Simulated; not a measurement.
Single-point calculation, with input and output: Ga2SbP (part 1 of 2)

- system: Ga2SbP (P-4m2, 4 atoms in the cell)
- method: independent-particle optics of PBE with spin-orbit coupling bands, plane waves, PAW

The structure was built on a prototype by a generator; it need not be a known phase. The geometry comes from this level: r2SCAN.

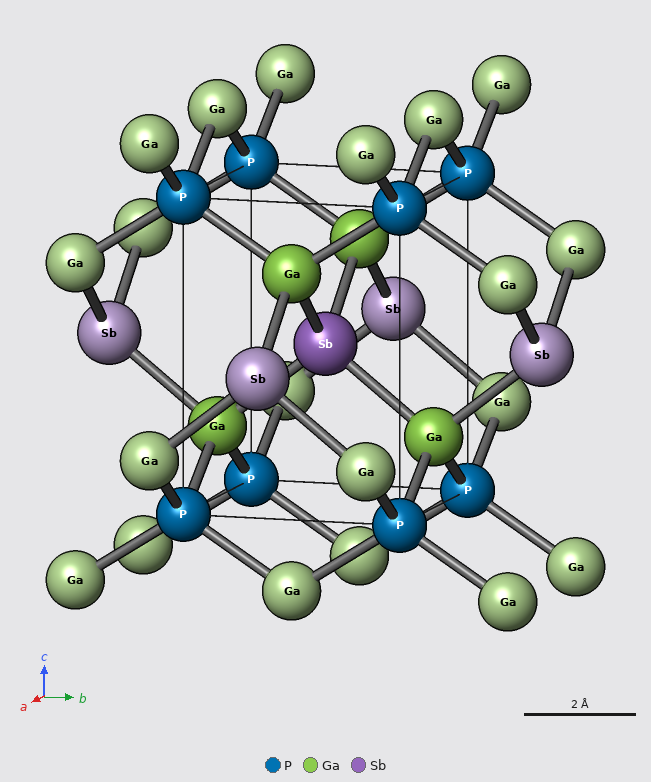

Fig. 1: The structure as given in the input (ball-and-stick view of the cell of the calculation, seen slightly off an axis; neighbours outside the cell are drawn fainter). An atom can appear more than once, as a periodic image. Near neighbours in the periodic cell (some may lie outside the picture): P has 4 Ga at 2.42 Å; Ga has 2 P at 2.42 Å and 2 Sb at 2.60 Å; Sb has 4 Ga at 2.60 Å.

## The input
```yaml
crystal:
  lattice:
    - [4.0926218737, 0.0, 0.0]
    - [0.0, 4.0926218737, 0.0]
    - [0.0, 0.0, 5.8034925878]
  atoms:
    - { symbol: P, position: [0.0, 0.0, 0.0] }
    - { symbol: Ga, position: [0.0, 0.5, 0.7759653733] }
    - { symbol: Sb, position: [0.5, 0.5, 0.5] }
    - { symbol: Ga, position: [0.5, 0.0, 0.2240346267] }
kpoints:
  mp_grid: { grid: [4, 4, 4] }
hamiltonian:
  xc: pbe
scf:
  occupations: { method: fermi_dirac, width: 0.02 }
  n_extra_bands: 32
magnetization:
  noncollinear: true
  spin_orbit: true
output:
  optics: { e_range: [0, 12], de: 0.05, sigma: 0.1, bands: scf }
```

Hardware: 4 threads of Arm Neoverse V1, 24 GiB of memory available, shared host.

Run as:
```bash
dft run input.yaml --threads 4 --pin off --max-ram 3686MiB --backend cpu --events-out ev --progress --plain --runs-dir out
```

## What the program printed
```
scf.n_extra_bands = 32 over 46 filled bands (N_el = 46.0): the run solves 78 bands
Engine: dft, aarch64-unknown-linux-gnu
Pseudopotentials: kind: paw_fr
Pseudopotential: P, paw_fr, valence charge 5, recommended cutoff 420 eV (normal), P.paw#standard-fr
Pseudopotential: Ga, paw_fr, valence charge 13, recommended cutoff 420 eV (normal), Ga.paw#standard-fr
Pseudopotential: Sb, paw_fr, valence charge 15, recommended cutoff 420 eV (normal), Sb.paw#standard-fr
Functional definition: PBE
  parameter kappa = 0.804
  parameter beta = 0.06672455060314922
  exchange = pbe_x(kappa = kappa, mu = beta*pi^2/3)
  correlation = pbe_c(beta = beta)
non-collinear run that drives no moment, with spin-orbit: no starting moment large enough to seed its density (crystal.atoms[].spin), no starting occupations that ask for one, no magnetisation constraint and no magnetic field, so the semilocal B_xc is pinned to zero
Crystal: 4 atoms, lattice volume = 97.206 Å³
Basis set: ecut = 420 eV, 1891 PW (Γ)
Bands: 78, of which v1, the nominal top of the filled ones, is band 46 counted from 1 (45 counted from 0)
Symmetry: 8 space group operations + 8 with time reversal
Magnetic group: BNS 115.284 (UNI 944), of the structure as read, at distance tolerance 4.6e-5 Å
k-points: 18 of 64 (time reversal used)
Projection manifold: j_resolved (fully-relativistic pseudo-atomic orbitals)
Non-local potential: P, projectors of the file, l = 0: 2, l = 1: 4, l = 2: 4
Non-local potential: Ga, projectors of the file, l = 0: 2, l = 1: 4, l = 2: 6, l = 3: 2
Non-local potential: Sb, projectors of the file, l = 0: 2, l = 1: 4, l = 2: 4, l = 3: 4
PAW form: soft (Blöchl's): semilocal exchange-correlation on the pseudo side does not see the compensation charge
PAW one-centre angular grid: P, 110 points (default); XC on 64 Gauss nodes
PAW one-centre angular grid: Ga, 590 points (default); XC on 64 Gauss nodes
PAW one-centre angular grid: Sb, 590 points (default); XC on 96 Gauss nodes
Initial density: superposition of atomic densities (chi_scale 0.1, normalization cell, long waves kept (reshape's long-wave potential 0.00 eV rms))
Initial wavefunctions: pseudopotential atomic-orbital guess
Functional: x = pbe(κ = 0.804, μ = 0.2195149727645171), c = pbe(β = 0.06672455060314922)
SCF iter   1: F=—  HF=-14809.718512 eV  |F-HF|=—  |Δ(HF+E_count)|=         —  Δρ=3.47e-2  dr2=1.01e0  dr2_m=0.00e0 (ungated)  ethr=3.10e-3  |M|=0.00e0 ∫|m|=0.00e0 μB  |m|>n=0.0e0 m-floor=0.0e0 τ_xc=0.0e0  β_m=0.30  ⟨swp⟩=7.3  Hψ=7172  notcnv=0  defer=232
preconditioner: auto → Kerker (q_TF=auto, 2.408 Å⁻¹)  [metal: Δε(μ)=0.023 eV  Ē_g=18.036 eV  σ=0.020 eV  W_gap=0.28  n_scr=20 (ndim 8)  ℏωp=22.6 eV  f_vac=0.000  D(μ)=0.72/eV (n_scr^D=2)]
spin=Noncollinear: Kerker preconditioning applied to the charge; magnetization (m_x, m_y, m_z) channels mix plain (no charge-response kernel on spin).
SCF iter   2: F=—  HF=-14809.632371 eV  |F-HF|=—  |Δ(HF+E_count)|=   8.61e-2  Δρ=2.66e-2  dr2=6.26e-1  dr2_m=0.00e0 (ungated)  ethr=2.20e-3  |M|=0.00e0 ∫|m|=0.00e0 μB  |m|>n=0.0e0 m-floor=0.0e0 τ_xc=0.0e0  β_m=0.65  ⟨swp⟩=1.0  Hψ=1620  notcnv=0  defer=295
SCF iter   3: F=—  HF=-14809.524998 eV  |F-HF|=—  |Δ(HF+E_count)|=   1.07e-1  Δρ=4.20e-3  dr2=3.40e-2  dr2_m=0.00e0 (ungated)  ethr=1.36e-3  |M|=0.00e0 ∫|m|=0.00e0 μB  |m|>n=0.0e0 m-floor=0.0e0 τ_xc=0.0e0  β_m=0.82  ⟨swp⟩=2.1  Hψ=1258  notcnv=0  defer=345
SCF iter   4: F=—  HF=-14809.529716 eV  |F-HF|=—  |Δ(HF+E_count)|=   4.72e-3  Δρ=1.91e-3  dr2=4.93e-3  dr2_m=0.00e0 (ungated)  ethr=7.40e-5  |M|=0.00e0 ∫|m|=0.00e0 μB  |m|>n=0.0e0 m-floor=0.0e0 τ_xc=0.0e0  β_m=0.91  ⟨swp⟩=3.4  Hψ=1979  notcnv=0  defer=470
SCF iter   5: F=—  HF=-14809.533439 eV  |F-HF|=—  |Δ(HF+E_count)|=   3.72e-3  Δρ=9.59e-4  dr2=1.12e-3  dr2_m=0.00e0 (ungated)  ethr=1.07e-5  |M|=0.00e0 ∫|m|=0.00e0 μB  |m|>n=0.0e0 m-floor=0.0e0 τ_xc=0.0e0  β_m=0.81  ⟨swp⟩=2.0  Hψ=1688  notcnv=0  defer=470
SCF iter   6: F=—  HF=-14809.533388 eV  |F-HF|=—  |Δ(HF+E_count)|=   5.11e-5  Δρ=5.50e-4  dr2=1.75e-4  dr2_m=0.00e0 (ungated)  ethr=2.44e-6  |M|=0.00e0 ∫|m|=0.00e0 μB  |m|>n=0.0e0 m-floor=0.0e0 τ_xc=0.0e0  β_m=0.72  ⟨swp⟩=2.0  Hψ=1688  notcnv=0  defer=470
SCF iter   7: F=—  HF=-14809.533466 eV  |F-HF|=—  |Δ(HF+E_count)|=   7.87e-5  Δρ=1.20e-4  dr2=9.93e-6  dr2_m=0.00e0 (ungated)  ethr=3.81e-7  |M|=0.00e0 ∫|m|=0.00e0 μB  |m|>n=0.0e0 m-floor=0.0e0 τ_xc=0.0e0  β_m=0.85  ⟨swp⟩=2.0  Hψ=1608  notcnv=0  defer=470
SCF iter   8: F=—  HF=-14809.533503 eV  |F-HF|=—  |Δ(HF+E_count)|=   3.62e-5  Δρ=2.94e-5  dr2=6.98e-7  dr2_m=0.00e0 (ungated)  ethr=2.16e-8  |M|=0.00e0 ∫|m|=0.00e0 μB  |m|>n=0.0e0 m-floor=0.0e0 τ_xc=0.0e0  β_m=0.93  ⟨swp⟩=2.7  Hψ=1605  notcnv=0  defer=470
SCF iter   9: F=—  HF=-14809.533506 eV  |F-HF|=—  |Δ(HF+E_count)|=   2.94e-6  Δρ=7.90e-6  dr2=1.01e-7  dr2_m=0.00e0 (ungated)  ethr=1.52e-9  |M|=0.00e0 ∫|m|=0.00e0 μB  |m|>n=0.0e0 m-floor=0.0e0 τ_xc=0.0e0  β_m=0.96  ⟨swp⟩=3.4  Hψ=2201  notcnv=0  defer=470
SCF iter  10: F=—  HF=-14809.533506 eV  |F-HF|=—  |Δ(HF+E_count)|=   1.62e-7  Δρ=2.50e-6  dr2=1.17e-8  dr2_m=0.00e0 (ungated)  ethr=2.19e-10  |M|=0.00e0 ∫|m|=0.00e0 μB  |m|>n=0.0e0 m-floor=0.0e0 τ_xc=0.0e0  β_m=0.98  ⟨swp⟩=2.0  Hψ=1220  notcnv=0  defer=470
SCF iter  11: F=—  HF=-14809.533506 eV  |F-HF|=—  |Δ(HF+E_count)|=   1.42e-8  Δρ=1.07e-6  dr2=1.74e-9  dr2_m=0.00e0 (ungated)  ethr=2.55e-11  |M|=0.00e0 ∫|m|=0.00e0 μB  |m|>n=0.0e0 m-floor=0.0e0 τ_xc=0.0e0  β_m=0.99  ⟨swp⟩=2.0  Hψ=1210  notcnv=0  defer=470
SCF iter  12: F=—  HF=-14809.533506 eV  |F-HF|=—  |Δ(HF+E_count)|=   2.70e-9  Δρ=2.50e-7  dr2=1.19e-10  dr2_m=0.00e0 (ungated)  ethr=3.77e-12  |M|=0.00e0 ∫|m|=0.00e0 μB  |m|>n=0.0e0 m-floor=0.0e0 τ_xc=0.0e0  β_m=1.00  ⟨swp⟩=2.0  Hψ=1224  notcnv=0  defer=470
SCF iter  13: F=—  HF=-14809.533506 eV  |F-HF|=—  |Δ(HF+E_count)|=  1.04e-10  Δρ=8.71e-8  dr2=1.61e-11  dr2_m=0.00e0 (ungated)  ethr=1.00e-12  |M|=0.00e0 ∫|m|=0.00e0 μB  |m|>n=0.0e0 m-floor=0.0e0 τ_xc=0.0e0  β_m=1.00  ⟨swp⟩=2.0  Hψ=1074  notcnv=0  defer=470
SCF iter  14: F=-14809.533506 eV  HF=-14809.533506 eV  |F-HF|=3.64e-12  |Δ(HF+E_count)|=  1.09e-11  Δρ=3.21e-8  dr2=2.94e-12  dr2_m=0.00e0 (ungated)  ethr=1.00e-12  |M|=0.00e0 ∫|m|=0.00e0 μB  |m|>n=0.0e0 m-floor=0.0e0 τ_xc=0.0e0  ⟨swp⟩=12.3  Hψ=7720  notcnv=0
SCF 1 converged in 14 iterations: F = -14809.533506 eV  dr2 = 2.94e-12
  greatest PAW one-centre occupation: 0.995 electrons in one spin orbital (limit 2), on the Sb atom at site 2 (counted from 0), in its partial waves of l = 2
```

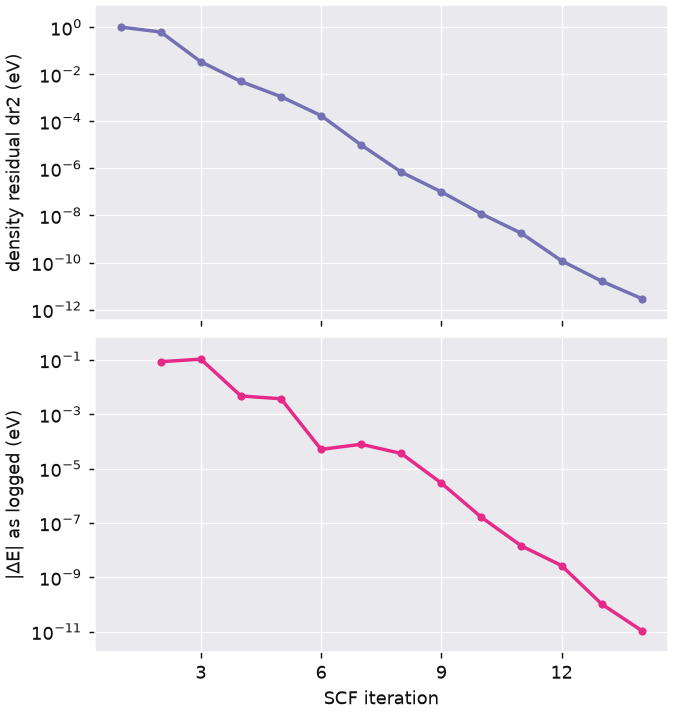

Fig. 2: Convergence of the self-consistent field: density residual dr2 and size of the energy change against the SCF iteration. The residual falls at every step.

```
Optics k sum: 0 of 18 k-points
Optics k sum: 1 of 18 k-points
Optics k sum: 2 of 18 k-points
Optics k sum: 3 of 18 k-points
Optics k sum: 4 of 18 k-points
Optics k sum: 5 of 18 k-points
Optics k sum: 6 of 18 k-points
Optics k sum: 7 of 18 k-points
Optics k sum: 8 of 18 k-points
Optics k sum: 9 of 18 k-points
Optics k sum: 10 of 18 k-points
Optics k sum: 11 of 18 k-points
Optics k sum: 12 of 18 k-points
Optics k sum: 13 of 18 k-points
Optics k sum: 14 of 18 k-points
Optics k sum: 15 of 18 k-points
Optics k sum: 16 of 18 k-points
Optics k sum: 17 of 18 k-points
Optics k sum: 18 of 18 k-points
Optics k sum: 0 of 18 k-points
Optics k sum: 1 of 18 k-points
Optics k sum: 2 of 18 k-points
Optics k sum: 3 of 18 k-points
Optics k sum: 4 of 18 k-points
Optics k sum: 5 of 18 k-points
Optics k sum: 6 of 18 k-points
Optics k sum: 7 of 18 k-points
Optics k sum: 8 of 18 k-points
Optics k sum: 9 of 18 k-points
Optics k sum: 10 of 18 k-points
Optics k sum: 11 of 18 k-points
Optics k sum: 12 of 18 k-points
Optics k sum: 13 of 18 k-points
Optics k sum: 14 of 18 k-points
Optics k sum: 15 of 18 k-points
Optics k sum: 16 of 18 k-points
Optics k sum: 17 of 18 k-points
Optics k sum: 18 of 18 k-points
Optics k sum: 0 of 18 k-points
Optics k sum: 1 of 18 k-points
Optics k sum: 2 of 18 k-points
Optics k sum: 3 of 18 k-points
Optics k sum: 4 of 18 k-points
Optics k sum: 5 of 18 k-points
Optics k sum: 6 of 18 k-points
Optics k sum: 7 of 18 k-points
Optics k sum: 8 of 18 k-points
Optics k sum: 9 of 18 k-points
Optics k sum: 10 of 18 k-points
Optics k sum: 11 of 18 k-points
Optics k sum: 12 of 18 k-points
Optics k sum: 13 of 18 k-points
Optics k sum: 14 of 18 k-points
Optics k sum: 15 of 18 k-points
Optics k sum: 16 of 18 k-points
Optics k sum: 17 of 18 k-points
Optics k sum: 18 of 18 k-points
Optics k sum: 0 of 18 k-points
Optics k sum: 1 of 18 k-points
Optics k sum: 2 of 18 k-points
Optics k sum: 3 of 18 k-points
Optics k sum: 4 of 18 k-points
Optics k sum: 5 of 18 k-points
Optics k sum: 6 of 18 k-points
Optics k sum: 7 of 18 k-points
Optics k sum: 8 of 18 k-points
Optics k sum: 9 of 18 k-points
Optics k sum: 10 of 18 k-points
Optics k sum: 11 of 18 k-points
Optics k sum: 12 of 18 k-points
Optics k sum: 13 of 18 k-points
Optics k sum: 14 of 18 k-points
Optics k sum: 15 of 18 k-points
Optics k sum: 16 of 18 k-points
Optics k sum: 17 of 18 k-points
Optics k sum: 18 of 18 k-points
Optics k sum: 0 of 18 k-points
Optics k sum: 1 of 18 k-points
Optics k sum: 2 of 18 k-points
Optics k sum: 3 of 18 k-points
Optics k sum: 4 of 18 k-points
Optics k sum: 5 of 18 k-points
Optics k sum: 6 of 18 k-points
Optics k sum: 7 of 18 k-points
Optics k sum: 8 of 18 k-points
Optics k sum: 9 of 18 k-points
Optics k sum: 10 of 18 k-points
Optics k sum: 11 of 18 k-points
Optics k sum: 12 of 18 k-points
Optics k sum: 13 of 18 k-points
Optics k sum: 14 of 18 k-points
```

Cost: the run behind this (4 atoms in its input) needed 8.3 min on 4 threads of Arm Neoverse V1. The machine was shared with other jobs. The program was a development build.
